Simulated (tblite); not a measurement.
# C3H12N2Si3: the cost of one run

Programs: tblite 0.8.0 and PySCF 2.14.0, with density-fitted response routines of our own. Each step states its level of theory. These are calculated values for one molecule in the gas phase, unless marked as measured. Atoms are numbered from 0 throughout.

### 1 The starting structure

20 atoms, charge 0, multiplicity 1; geometry from: force field or distance geometry start.

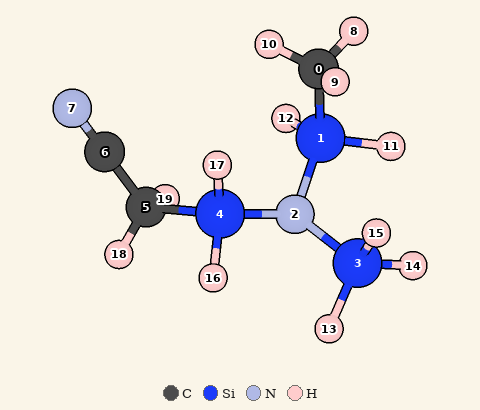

The starting geometry (carbon dark grey, silicon blue, nitrogen light blue, hydrogen pink), atoms numbered.

### 2 Relaxing the molecule with GFN2-xTB

Job settings and geometry (Å):

```
{"job": {"kind": "relax", "xc": "GFN2-xTB", "basis": "xTB"}, "charge": 0, "multiplicity": 1}
C      1.955100     1.452600    -0.105100
Si     1.249600     0.053700    -1.105100
N      0.160800    -1.004300    -0.209100
Si     0.920700    -2.376600     0.594400
Si    -1.103600    -0.202800     0.728300
C     -2.493800     0.466500    -0.375800
C     -2.703500     1.890200    -0.083500
N     -2.865400     3.007900     0.136300
H      2.895100     1.763000    -0.617900
H      2.234600     1.185700     0.925100
H      1.283500     2.353700    -0.112100
H      2.412200    -0.787100    -1.485800
H      0.684200     0.584800    -2.336900
H     -0.166100    -3.270700     1.025900
H      1.810700    -3.039100    -0.359700
H      1.656500    -1.864300     1.755800
H     -1.745900    -1.215300     1.578200
H     -0.612300     0.819600     1.649400
H     -3.411500    -0.134000    -0.205700
H     -2.165800     0.327100    -1.399800
```

Command:

```console
> OMP_NUM_THREADS=1 python probes_run.py task.json out
```

One launch serves the whole session: the jobs run in the order shown.

**Question.** How long does this first job take on 1 thread of Intel Xeon at 2.50GHz, shared host, and how much memory does it need?

About 5.7 s, with a peak of 0.18 GiB.
